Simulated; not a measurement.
```sh
dft run in.yaml --threads 2 --pin off --events-out ev --progress --plain --max-ram 4352MiB
```

```yaml
crystal:
  periodic: [false, false, false]
  atoms:
    - {symbol: B, position_ang: [0.416321, -0.545142, 0.363516]}
    - {symbol: N, position_ang: [-0.286717, 0.375449, -0.250376]}
    - {symbol: H, position_ang: [1.045504, -1.369035, 0.912929]}
    - {symbol: H, position_ang: [-1.252232, 0.237475, -0.549453]}
    - {symbol: H, position_ang: [0.077124, 1.301263, -0.476626]}
basis:
  gaussian: {orbitals: def2-TZVPP}
total_charge: 1
correlation: {method: ccsd_t}
```

What structure does this define?

Formula BH3N(+). SMILES: `B=[NH2+]`. Among its groups: B–H bond. The point group is C2v. All atoms lie on one plane. Coordination: 1 B linear; 1 N trigonal planar.

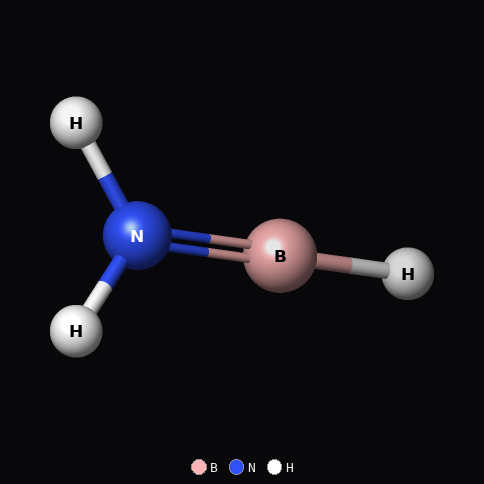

Time and hardware: the CCSD(T)/def2-TZVPP run behind this (5 atoms in its input) took 1.8 s of wall time on 2 threads of Arm Neoverse V2. The host was shared with other jobs. The program was a development build.
